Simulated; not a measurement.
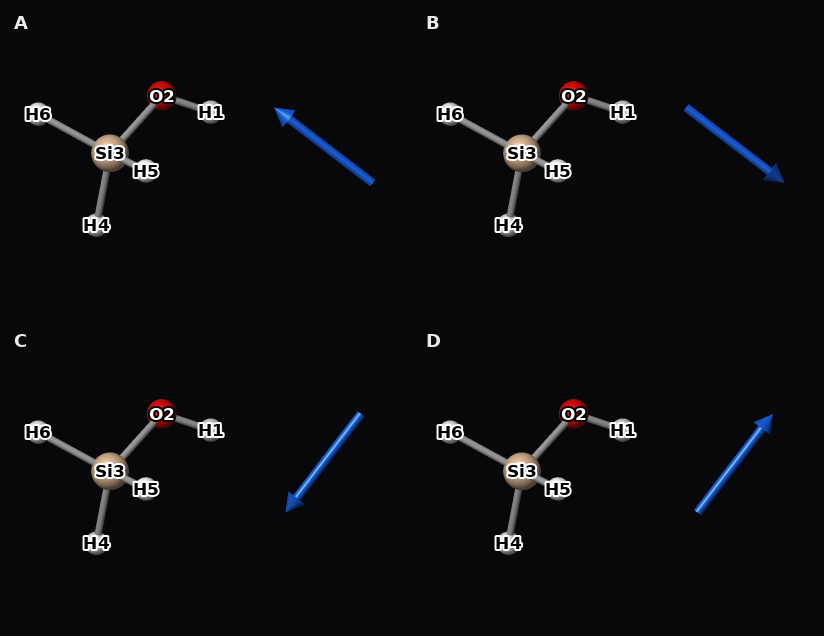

The same molecule four times, each with an arrow. The computed structure is the end point of a PBE0-D4/def2-TZVP optimisation. Method: RKS PBE0-D4/def2-TZVP.

Which arrow points along the dipole moment, from the negative to the positive end?

B. The dipole moment is 1.36 D; it points from the side of H6 to the side of H1 (the outermost atoms at the two ends).

Cost: the PBE0-D4/def2-TZVP vibrational analysis behind this (6 atoms in its input) took 8 s on 8 threads of Arm Neoverse V1. The host was shared, so the time is rough. The program was a development build.
